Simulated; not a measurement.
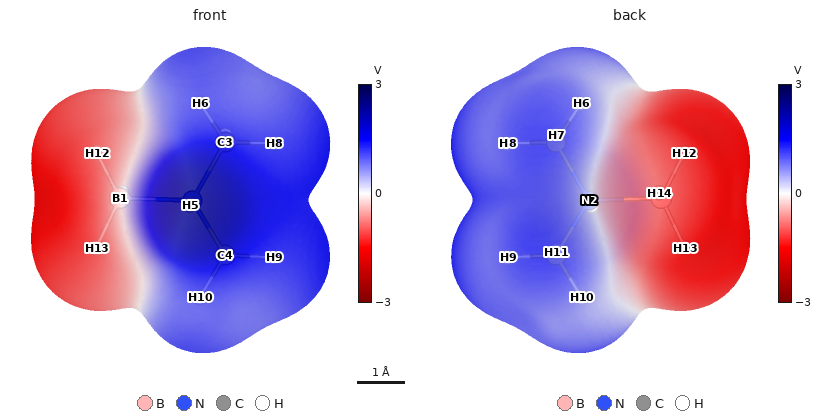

*C2H10BN (B(NHMe2)H3). The molecular electrostatic potential painted on the density surface at 0.002 e/bohr³, seen from the front and from behind; the colour scale runs from red (negative) to blue (positive).*

Geometry: PBE0-D4/def2-SVP.

All numbers below come from RKS PBE0-D4/def2-TZVP.

```xyz
14

B     0.1606    0.3025   -1.4767
N     0.1636    0.3076    0.1539
C     0.9517   -0.8015    0.7017
C    -1.1966    0.3403    0.7016
H     0.6279    1.1812    0.4082
H     1.9698   -0.7480    0.2980
H     0.4991   -1.7446    0.3678
H     0.9768   -0.7718    1.8026
H    -1.1861    0.3818    1.8024
H    -1.7232    1.2118    0.2946
H    -1.7237   -0.5645    0.3711
H     1.3398    0.3395   -1.8111
H    -0.4607    1.3056   -1.8105
H    -0.3989   -0.7400   -1.8036
```

### Which sites attract a positive test charge, and which a negative one?

A positive charge is drawn to the negative regions and a negative charge to the positive ones. The most negative region (about −1.6 V) lies over H13, the most positive (about +2.4 V) over H5.

The PBE0-D4/def2-TZVP single point behind this (14 atoms in its input) took 1.6 s (wall time) on 4 threads of Arm Neoverse V1. Launch command: `dft run in.yaml --threads 4 --pin off --events-out ev --progress --plain --max-ram 3916MiB`. The host was shared with other jobs. The program was a development build.
